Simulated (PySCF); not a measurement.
# Fr₂: geometry relaxation (part 2 of 2)

Continued. System: Fr₂. Method: RHF/crenbl, optimize (PySCF 2.14.0). 

Geometry of the input (Å):
```
Fr 0.0000  0.0000  0.0000
Fr 0.0000  0.0000  4.4100
```

The program's output, continued:
```
******** <class 'pyscf.scf.hf.SymAdaptedRHF_Scanner'> ********
method = SymAdaptedRHF_Scanner
initial guess = minao
damping factor = 0
level_shift factor = 0
DIIS = <class 'pyscf.scf.diis.CDIIS'>
diis_start_cycle = 1
diis_space = 8
diis_damp = 0
SCF conv_tol = 1e-09
SCF conv_tol_grad = None
SCF max_cycles = 50
direct_scf = True
direct_scf_tol = 1e-13
Freeze 0 electrons in irreps []
    18 free electrons in irreps A1g E1gx E1gy A1u E1uy E1ux E2gx E2gy E2uy E2ux
Set gradient conv threshold to 3.16228e-05
init E= -37.8620901608629
HOMO (A1g) = -0.118250135648178  LUMO (A1u) = -0.00114026592283567  gap/eV = 3.18672
cycle= 1 E= -37.8748615696912  delta_E= -0.0128  |g|= 0.00534  |ddm|= 0.216
HOMO (A1g) = -0.11407222917368  LUMO (A1u) = 0.0037480406296162  gap/eV = 3.20605
cycle= 2 E= -37.8748749804861  delta_E= -1.34e-05  |g|= 0.00214  |ddm|= 0.144
HOMO (A1g) = -0.114399407862151  LUMO (A1u) = 0.00370278765717358  gap/eV = 3.21372
cycle= 3 E= -37.8748767379664  delta_E= -1.76e-06  |g|= 0.000395  |ddm|= 0.0113
HOMO (A1g) = -0.114409693965966  LUMO (A1u) = 0.00370468652897182  gap/eV = 3.21406
cycle= 4 E= -37.8748769462951  delta_E= -2.08e-07  |g|= 0.000114  |ddm|= 0.0073
HOMO (A1g) = -0.11440121804467  LUMO (A1u) = 0.00372214218526601  gap/eV = 3.21430
cycle= 5 E= -37.8748769843505  delta_E= -3.81e-08  |g|= 3.89e-05  |ddm|= 0.00191
HOMO (A1g) = -0.11439760535065  LUMO (A1u) = 0.00372991292700076  gap/eV = 3.21441
cycle= 6 E= -37.8748769888237  delta_E= -4.47e-09  |g|= 5.47e-06  |ddm|= 0.000867
HOMO (A1g) = -0.114397097202894  LUMO (A1u) = 0.00373120118038694  gap/eV = 3.21443
cycle= 7 E= -37.8748769888935  delta_E= -6.99e-11  |g|= 8.35e-07  |ddm|= 0.0002
HOMO (A1g) = -0.114397027683445  LUMO (A1u) = 0.00373129241756898  gap/eV = 3.21444
Extra cycle  E= -37.8748769888947  delta_E= -1.17e-12  |g|= 3.16e-07  |ddm|= 1.9e-05
converged SCF energy = -37.8748769888947

******** <class 'pyscf.grad.rhf.Gradients_Scanner'> for <class 'pyscf.scf.hf.SymAdaptedRHF_Scanner'> ********
unit = Eh/Bohr
--------------- SymAdaptedRHF_Scanner gradients ---------------
         x                y                z
0 Fr     0.0000000000     0.0000000000     0.0006602233
1 Fr     0.0000000000     0.0000000000    -0.0006602233
----------------------------------------------
cycle 3: E = -37.8748769889  dE = -0.000959825  norm(grad) = 0.000933697
Step    2 : Displace = 1.355e-01/1.355e-01 (rms/max) Trust = 1.414e-01 (+) Grad = 6.602e-04/6.602e-04 (rms/max) E (change) = -37.8748769889 (-9.598e-04) Quality = 1.170
Hessian Eigenvalues: 4.97109e-03 5.00000e-02 5.00000e-02 ... 5.00000e-02 5.00000e-02 5.00000e-02

Geometry optimization cycle 4
Cartesian coordinates (Angstrom)
 Atom        New coordinates             dX        dY        dZ
  Fr  -0.000000   0.000000  -0.270603   -0.000000  0.000000  2.169859
  Fr  -0.000000   0.000000   4.680603   -0.000000  0.000000  2.240141
New geometry
   1 Fr     0.000000000000   0.000000000000  -2.475602857513 AA    0.000000000000   0.000000000000  -4.678211393890 Bohr
   2 Fr     0.000000000000   0.000000000000   2.475602857513 AA    0.000000000000   0.000000000000   4.678211393890 Bohr

******** <class 'pyscf.scf.hf.SymAdaptedRHF_Scanner'> ********
method = SymAdaptedRHF_Scanner
initial guess = minao
damping factor = 0
level_shift factor = 0
DIIS = <class 'pyscf.scf.diis.CDIIS'>
diis_start_cycle = 1
diis_space = 8
diis_damp = 0
SCF conv_tol = 1e-09
SCF conv_tol_grad = None
SCF max_cycles = 50
direct_scf = True
direct_scf_tol = 1e-13
Freeze 0 electrons in irreps []
    18 free electrons in irreps A1g E1gx E1gy A1u E1uy E1ux E2gx E2gy E2uy E2ux
Set gradient conv threshold to 3.16228e-05
init E= -37.8718765285052
HOMO (A1g) = -0.114839086432773  LUMO (A1u) = 0.00212297705528464  gap/eV = 3.18270
cycle= 1 E= -37.8749264502714  delta_E= -0.00305  |g|= 0.00144  |ddm|= 0.0506
HOMO (A1g) = -0.113719114984412  LUMO (A1u) = 0.003421443965824  gap/eV = 3.18756
cycle= 2 E= -37.8749274129034  delta_E= -9.63e-07  |g|= 0.00063  |ddm|= 0.0382
HOMO (A1g) = -0.113809888072536  LUMO (A1u) = 0.00340554999216081  gap/eV = 3.18959
cycle= 3 E= -37.874927552871  delta_E= -1.4e-07  |g|= 7.98e-05  |ddm|= 0.0027
HOMO (A1g) = -0.113817383662129  LUMO (A1u) = 0.00340118098980158  gap/eV = 3.18968
cycle= 4 E= -37.8749275654985  delta_E= -1.26e-08  |g|= 2.5e-05  |ddm|= 0.00202
HOMO (A1g) = -0.113816665138518  LUMO (A1u) = 0.00340295511645006  gap/eV = 3.18971
cycle= 5 E= -37.8749275678947  delta_E= -2.4e-09  |g|= 8.26e-06  |ddm|= 0.000461
HOMO (A1g) = -0.113816442272506  LUMO (A1u) = 0.00340370053597194  gap/eV = 3.18972
cycle= 6 E= -37.8749275681809  delta_E= -2.86e-10  |g|= 1.18e-06  |ddm|= 0.000192
HOMO (A1g) = -0.113816416074366  LUMO (A1u) = 0.00340380647267979  gap/eV = 3.18972
Extra cycle  E= -37.8749275681837  delta_E= -2.79e-12  |g|= 5.15e-07  |ddm|= 2.59e-05
converged SCF energy = -37.8749275681837

******** <class 'pyscf.grad.rhf.Gradients_Scanner'> for <class 'pyscf.scf.hf.SymAdaptedRHF_Scanner'> ********
unit = Eh/Bohr
--------------- SymAdaptedRHF_Scanner gradients ---------------
         x                y                z
0 Fr     0.0000000000     0.0000000000     0.0001083462
1 Fr     0.0000000000     0.0000000000    -0.0001083462
----------------------------------------------
cycle 4: E = -37.8749275682  dE = -5.05793e-05  norm(grad) = 0.000153225
Step    3 : Displace = 3.514e-02/3.514e-02 (rms/max) Trust = 2.000e-01 (+) Grad = 1.083e-04/1.083e-04 (rms/max) E (change) = -37.8749275682 (-5.058e-05) Quality = 1.154
Hessian Eigenvalues: 4.15531e-03 5.00000e-02 5.00000e-02 ... 5.00000e-02 5.00000e-02 5.00000e-02

Geometry optimization cycle 5
Cartesian coordinates (Angstrom)
 Atom        New coordinates             dX        dY        dZ
  Fr  -0.000000   0.000000  -0.277502   -0.000000  0.000000  2.198101
  Fr  -0.000000   0.000000   4.687502   -0.000000  0.000000  2.211899
New geometry
   1 Fr     0.000000000000   0.000000000000  -2.482501778920 AA    0.000000000000   0.000000000000  -4.691248465905 Bohr
   2 Fr     0.000000000000   0.000000000000   2.482501778920 AA    0.000000000000   0.000000000000   4.691248465905 Bohr

******** <class 'pyscf.scf.hf.SymAdaptedRHF_Scanner'> ********
method = SymAdaptedRHF_Scanner
initial guess = minao
damping factor = 0
level_shift factor = 0
DIIS = <class 'pyscf.scf.diis.CDIIS'>
diis_start_cycle = 1
diis_space = 8
diis_damp = 0
SCF conv_tol = 1e-09
SCF conv_tol_grad = None
SCF max_cycles = 50
direct_scf = True
direct_scf_tol = 1e-13
Freeze 0 electrons in irreps []
    18 free electrons in irreps A1g E1gx E1gy A1u E1uy E1ux E2gx E2gy E2uy E2ux
Set gradient conv threshold to 3.16228e-05
init E= -37.8743401698025
HOMO (A1g) = -0.113903705822189  LUMO (A1u) = 0.00308562261969758  gap/eV = 3.18344
cycle= 1 E= -37.8749289960717  delta_E= -0.000589  |g|= 0.000286  |ddm|= 0.00974
HOMO (A1g) = -0.113681959089428  LUMO (A1u) = 0.00334223646531751  gap/eV = 3.18439
cycle= 2 E= -37.8749290340027  delta_E= -3.79e-08  |g|= 0.000127  |ddm|= 0.00752
HOMO (A1g) = -0.113700056903413  LUMO (A1u) = 0.00333894047707561  gap/eV = 3.18479
cycle= 3 E= -37.8749290396417  delta_E= -5.64e-09  |g|= 1.52e-05  |ddm|= 0.000523
HOMO (A1g) = -0.113701725395156  LUMO (A1u) = 0.00333787580914446  gap/eV = 3.18481
cycle= 4 E= -37.8749290401396  delta_E= -4.98e-10  |g|= 4.94e-06  |ddm|= 0.000401
HOMO (A1g) = -0.113701589595986  LUMO (A1u) = 0.00333807452350721  gap/eV = 3.18481
Extra cycle  E= -37.8749290402186  delta_E= -7.9e-11  |g|= 2.48e-06  |ddm|= 6.78e-05
converged SCF energy = -37.8749290402186

******** <class 'pyscf.grad.rhf.Gradients_Scanner'> for <class 'pyscf.scf.hf.SymAdaptedRHF_Scanner'> ********
unit = Eh/Bohr
--------------- SymAdaptedRHF_Scanner gradients ---------------
         x                y                z
0 Fr     0.0000000000     0.0000000000     0.0000047602
1 Fr     0.0000000000     0.0000000000    -0.0000047602
----------------------------------------------
cycle 5: E = -37.8749290402  dE = -1.47203e-06  norm(grad) = 6.7319e-06
Step    4 : Displace = 6.899e-03/6.899e-03 (rms/max) Trust = 2.828e-01 (+) Grad = 4.760e-06/4.760e-06 (rms/max) E (change) = -37.8749290402 (-1.472e-06) Quality = 1.042
Hessian Eigenvalues: 3.97275e-03 5.00000e-02 5.00000e-02 ... 5.00000e-02 5.00000e-02 5.00000e-02

Geometry optimization cycle 6
Cartesian coordinates (Angstrom)
 Atom        New coordinates             dX        dY        dZ
  Fr  -0.000000   0.000000  -0.277819   -0.000000  0.000000  2.204683
  Fr  -0.000000   0.000000   4.687819   -0.000000  0.000000  2.205317
New geometry
   1 Fr     0.000000000000   0.000000000000  -2.482818811000 AA    0.000000000000   0.000000000000  -4.691847569709 Bohr
   2 Fr     0.000000000000   0.000000000000   2.482818811000 AA    0.000000000000   0.000000000000   4.691847569709 Bohr

******** <class 'pyscf.scf.hf.SymAdaptedRHF_Scanner'> ********
method = SymAdaptedRHF_Scanner
initial guess = minao
damping factor = 0
level_shift factor = 0
DIIS = <class 'pyscf.scf.diis.CDIIS'>
diis_start_cycle = 1
diis_space = 8
diis_damp = 0
SCF conv_tol = 1e-09
SCF conv_tol_grad = None
SCF max_cycles = 50
direct_scf = True
direct_scf_tol = 1e-13
Freeze 0 electrons in irreps []
    18 free electrons in irreps A1g E1gx E1gy A1u E1uy E1ux E2gx E2gy E2uy E2ux
Set gradient conv threshold to 3.16228e-05
init E= -37.8749020556856
HOMO (A1g) = -0.113705644029369  LUMO (A1u) = 0.00332349287626799  gap/eV = 3.18453
cycle= 1 E= -37.8749290430753  delta_E= -2.7e-05  |g|= 1.35e-05  |ddm|= 0.000461
HOMO (A1g) = -0.113695436195985  LUMO (A1u) = 0.0033353408980521  gap/eV = 3.18457
cycle= 2 E= -37.8749290431744  delta_E= -9.9e-11  |g|= 5.97e-06  |ddm|= 0.000345
HOMO (A1g) = -0.113696595093809  LUMO (A1u) = 0.00333515178753041  gap/eV = 3.18460
Extra cycle  E= -37.8749290431901  delta_E= -1.57e-11  |g|= 2.54e-06  |ddm|= 3.41e-05
converged SCF energy = -37.8749290431901

******** <class 'pyscf.grad.rhf.Gradients_Scanner'> for <class 'pyscf.scf.hf.SymAdaptedRHF_Scanner'> ********
unit = Eh/Bohr
--------------- SymAdaptedRHF_Scanner gradients ---------------
         x                y                z
0 Fr     0.0000000000     0.0000000000     0.0000001152
1 Fr     0.0000000000     0.0000000000    -0.0000001152
----------------------------------------------
cycle 6: E = -37.8749290432  dE = -2.97145e-09  norm(grad) = 1.62916e-07
```

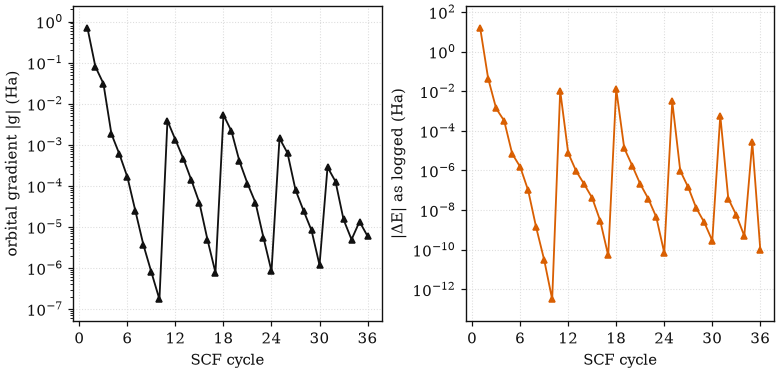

Fig. 1: Convergence of the self-consistent field: orbital gradient |g| and size of the energy change against the SCF cycle. All cycles printed in the log are drawn one after another.

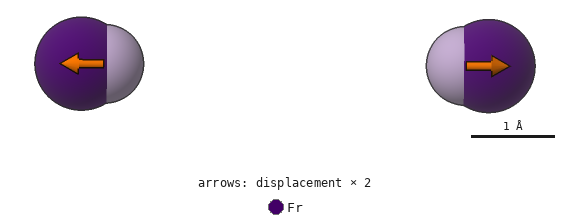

Fig. 2: Start (faint) and end (solid) with the displacements as orange arrows, magnified 2 times (ball-and-stick view, seen at a tilt). The two geometries are laid on each other by the best rigid fit. The largest moves after the best rigid fit, 0.28 Å, are those of Fr1 and Fr2. (Atoms are counted from 1 in the order of the input.)

```
Step    5 : Displace = 3.170e-04/3.170e-04 (rms/max) Trust = 3.000e-01 (+) Grad = 1.152e-07/1.152e-07 (rms/max) E (change) = -37.8749290432 (-2.971e-09) Quality = 1.042
Hessian Eigenvalues: 3.97275e-03 5.00000e-02 5.00000e-02 ... 5.00000e-02 5.00000e-02 5.00000e-02
Converged! =D

    #| If this code has benefited your research, please support us by citing: |#
    #| Wang, L.-P.; Song, C.C. (2016) "Geometry optimization made simple with |#
    #| translation and rotation coordinates", J. Chem, Phys. 144, 214108.     |#
    #|                                     |#
optimised geometry (angstrom)
Fr          0.00000000        0.00000000       -2.48281881
Fr          0.00000000        0.00000000        2.48281881
orbital energies (hartree): [-0.6147 -0.6094 -0.118   0.0056  0.0295  0.0295]
```

Results in brief:

```tsv
quantity	value
outcome	converged
SCF energy at the first geometry	−37.872273 hartree
hardware	1 CPU thread, shared host
wall time	13 s
```

Notes on the run: Unable to to identify input symmetry using original axes.

Hardware used: one thread of Arm Neoverse V1. The machine was shared with other jobs.
